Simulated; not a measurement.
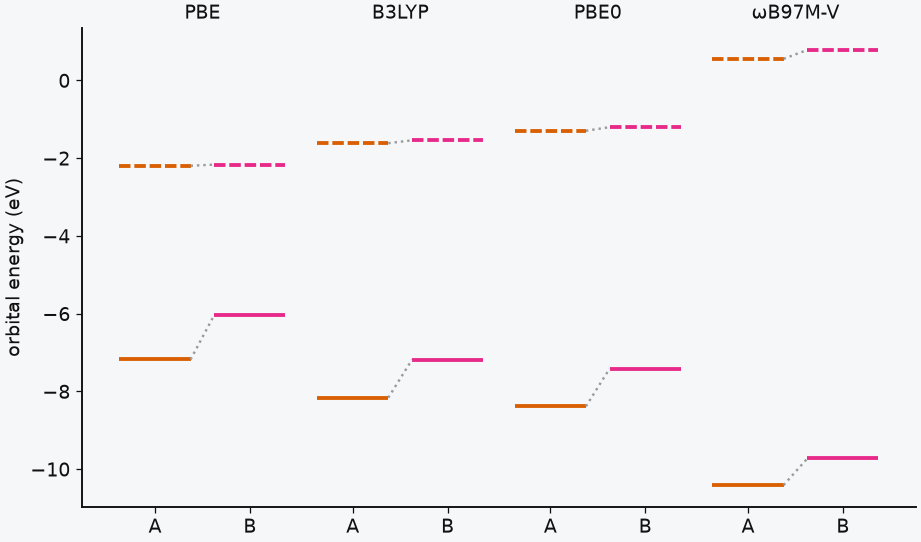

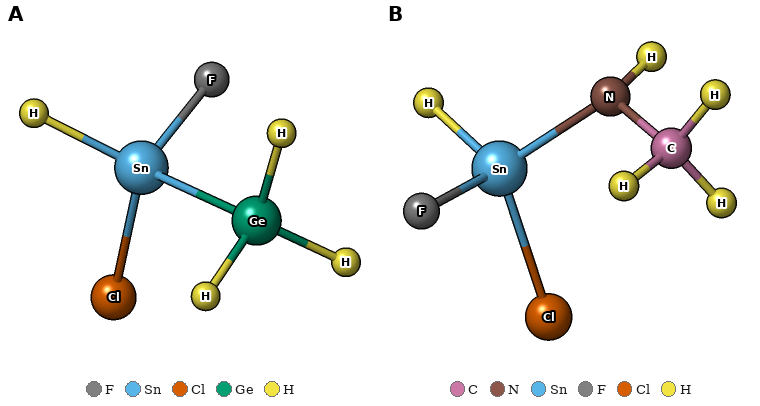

One change: A, SnGeH₄ClF (SMILES [F][Sn@@H]([Cl])[GeH3]), becomes B, CH₅ClFNSn (SMILES C[NH][Sn@H]([F])[Cl]). GeH₃ on Sn is replaced by CH₄N (bound through N). HOMO (solid) and LUMO (dashed) computed in def2-TZVPP at PBE0-D4/def2-TZVP geometries, both minima by their frequencies, gas phase. Empty levels above zero depend strongly on the basis.

Q: What does the change do to HOMO and LUMO?

A: PBE: the HOMO rises by 1.15 eV, the LUMO rises by 0.03 eV, and the separation goes from 4.98 to 3.87 eV. B3LYP: the HOMO rises by 0.98 eV, the LUMO rises by 0.08 eV, and the separation goes from 6.55 to 5.64 eV. PBE0: the HOMO rises by 0.97 eV, the LUMO rises by 0.09 eV, and the separation goes from 7.09 to 6.21 eV. ωB97M-V: the HOMO rises by 0.69 eV, the LUMO rises by 0.23 eV, and the separation goes from 10.97 to 10.51 eV.

Q: Do the functionals agree on the effect?

A: They agree on the direction for both levels; the HOMO shift lies between 0.69 and 1.15 eV and the LUMO shift between 0.03 and 0.23 eV, while the separations themselves differ by up to 6.6 eV between functionals.

Note: core potentials past krypton; spin-orbit coupling is left out, and with Sn it can shift these values; one conformer of each flexible molecule.
